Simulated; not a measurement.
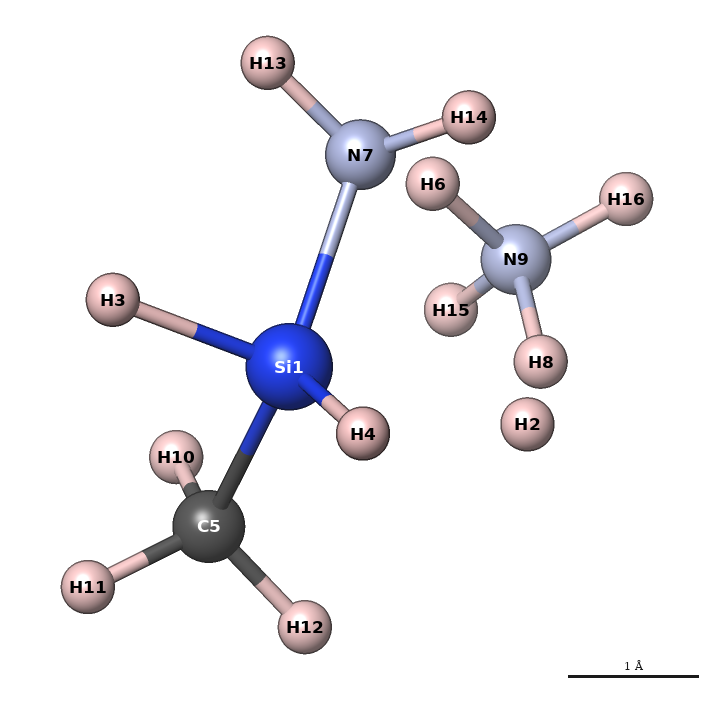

Simulated data, not a measurement (program: the program).

Geometry: start.

Which hydrogen bonds does the structure hold? Count O, N, F, S and Cl donors.

| D–H···A | D–H (Å) | H···A (Å) | angle (°) | kind |
| --- | --- | --- | --- | --- |
| N9–H6···N7 | 1.15 | 1.43 | 153 | intermolecular |

Timing: the PBE0-D4/def2-SVP run behind this (16 atoms in its input) took 67 s of wall time on 8 threads of Arm Neoverse V1. The host was shared, so the time is rough. The program was a development build.
